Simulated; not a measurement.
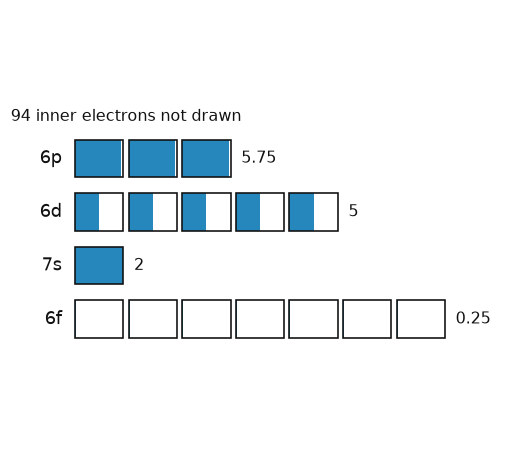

The outer shells as the input fills them: a box for each of the 2l + 1 orbitals, shaded by the share of the shell that is filled, with the electron count at the right.

**Bh: atomic calculation**

- system: Bh, configuration [Hg] 5f14 6p5.75 6d5 7s2 6f0.25.
- method: scalar-relativistic Kohn-Sham, PBE, spin-unpolarised, spherical densities, finite nucleus (a radial solver)

**Outcome**

| quantity | value |
| --- | --- |
| outcome | not converged |
| total energy | −41479.3944 hartree |
| kinetic energy | 52902.2289 hartree |
| electron–nucleus energy | −108749.1326 hartree |
| Hartree energy | 14992.5712 hartree |
| exchange–correlation energy | −625.061870 hartree |
| SCF iterations | 170 |
| hardware | 1 CPU thread, shared host |
| wall time | 1.6 s |

**What went wrong**

The run did not meet its convergence test in 170 iterations, so its last values are not results.

**Input**
```
Z 107
configuration [Hg] 5f14 6p5.75 6d5 7s2 6f0.25
relativity scalar-relativistic
functional pbe,pbe
spin unpolarised
nucleus finite rms 5.9733 fm
c 137.035999084
```

Energies in input and log are in hartree, lengths in bohr (the nuclear radius in fm).

**The program's output**
```
1s      1   2.0000       -6242.49406866
2s      1   2.0000       -1242.84550086
2p      1   6.0000        -963.32982957
3s      1   2.0000        -328.63590350
3p      1   6.0000        -253.49427653
3d      1  10.0000        -203.26386548
4s      1   2.0000         -91.25427484
4p      1   6.0000         -66.88443270
4d      1  10.0000         -47.74465479
4f      1  14.0000         -29.29541233
5s      1   2.0000         -22.43757021
5p      1   6.0000         -14.45229390
5d      1  10.0000          -7.65712699
5f      1  14.0000          -1.42967843
6s      1   2.0000          -3.67827805
6p      1   5.7500          -1.69739496
6d      1   5.0000          -0.23630498
7s      1   2.0000          -0.32969483
6f      1   0.2500          -0.00649329
Etot -41479.39444589422
Ekin 52902.22885932912
Encl -108749.13260257244
Eh 14992.571166905534
Exc -625.0618695564424
err 0.00011592714689799795
it 170
```
